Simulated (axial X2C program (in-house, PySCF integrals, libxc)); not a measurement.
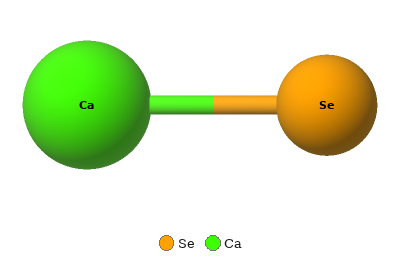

The molecule at the reference distance of 2.538 Å.

**Run report: SeCa⁻, relativistic diatomic calculation**

SeCa⁻, single determinant with Ω = 3/2 (not the lowest found). The distance is the PBE0 minimum at charge −1. Level asked for: expectation values, HF and Kohn-Sham, two-component X2C with atomic mean-field Coulomb and Gaunt terms, Se dyall-acv3z, Ca dyall-acv3z (cores contracted) (axial X2C program (in-house, PySCF integrals, libxc)).

### The input
```
{"zs": [34, 20], "q": -1, "bas": ["dyall-acv3z", "dyall-acv3z"], "r0": 2.54, "levels": ["PBE0", "HF", "BHandHLYP", "LDA", "BP86"], "nst": 3}
```

The line is the task of a batch: nuclear charges, charge, bases, the levels to run, a first guess of the distance and further settings. This report covers the levels named above. The log is that of the reference distance.

Launched within a batch (the task file carries these settings):
```bash
python <driver script> task.json out
```

### Output
```
two-component X2C + atomic mean field  PBE0
basis functions 239  fitting functions 1038  grid points 5803
iter        total energy     max residual
   1      -3109.054303663     2.41e-01
   2      -3109.068318833     8.97e-04
   3      -3109.068319984     2.23e-04
   4      -3109.068322566     1.41e-04
   5      -3109.068323678     7.08e-05
   6      -3109.068324082     9.50e-06
   7      -3109.068324093     1.71e-06
   8      -3109.068324094     1.19e-06
converged
one-electron -4603.09245655  Coulomb 1477.94731268  exact exchange -30.61189192  xc functional -94.06026847  nuclear repulsion 141.78112822  atomic mean-field constant -1.03214805
```

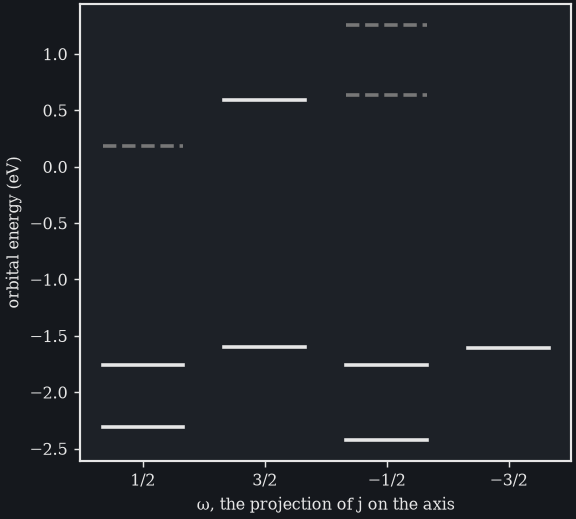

Orbital energies (PBE0) near the frontier at 2.54 Å, filled (solid) and empty (dashed). The highest filled spinor (3/2; 70 % Ca p, 27 % Ca d) lies at 0.60 eV, the lowest empty one (1/2; 52 % Ca s, 27 % Ca p) at 0.19 eV. A filled level above zero is held only by the finite basis .

### Outcome

- outcome: HF not converged
- hardware: 1 thread of Arm Neoverse V2, 128 GiB of memory available, shared host
- wall time: 13 s
- peak memory: 0.52 GiB

### What went wrong

The SCF did not converge for HF; the log shown is that of a level that did.
